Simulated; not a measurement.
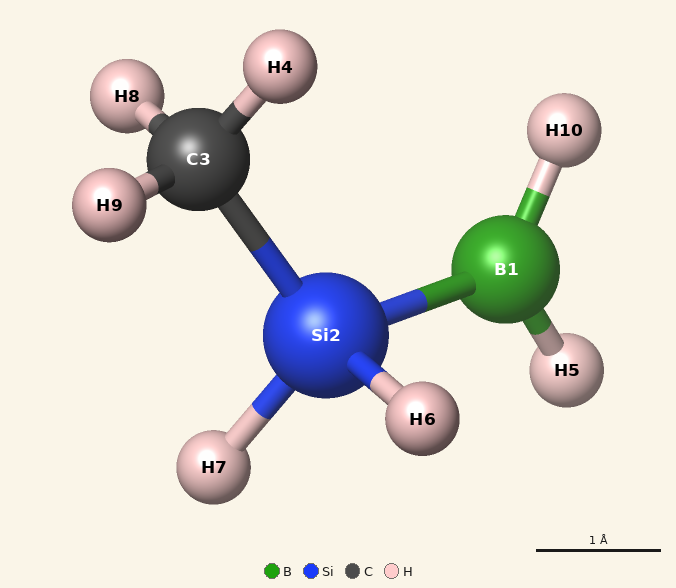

Numbered structure. The computed structure is the end point of a PBE-D4/def2-SVP optimisation. No frequency run is at hand to confirm it as a minimum.

Give these bond angles: Si2–B1–H5, Si2–B1–H10, B1–Si2–C3, B1–Si2–H6, B1–Si2–H7, C3–Si2–H6, C3–Si2–H7, Si2–C3–H4, Si2–C3–H8, Si2–C3–H9.

```json
{"angle": "Si2–B1–H5", "degrees": "120.9"}
{"angle": "Si2–B1–H10", "degrees": "121.7"}
{"angle": "B1–Si2–C3", "degrees": "115.9"}
{"angle": "B1–Si2–H6", "degrees": "102.5"}
{"angle": "B1–Si2–H7", "degrees": "112.3"}
{"angle": "C3–Si2–H6", "degrees": "109.3"}
{"angle": "C3–Si2–H7", "degrees": "110.2"}
{"angle": "Si2–C3–H4", "degrees": "110.4"}
{"angle": "Si2–C3–H8", "degrees": "110.7"}
{"angle": "Si2–C3–H9", "degrees": "111.3"}
```

The calculation behind this (10 atoms in its input) needed 22 s on 2 threads of Arm Neoverse V2. The host was shared, and the program was a development build.
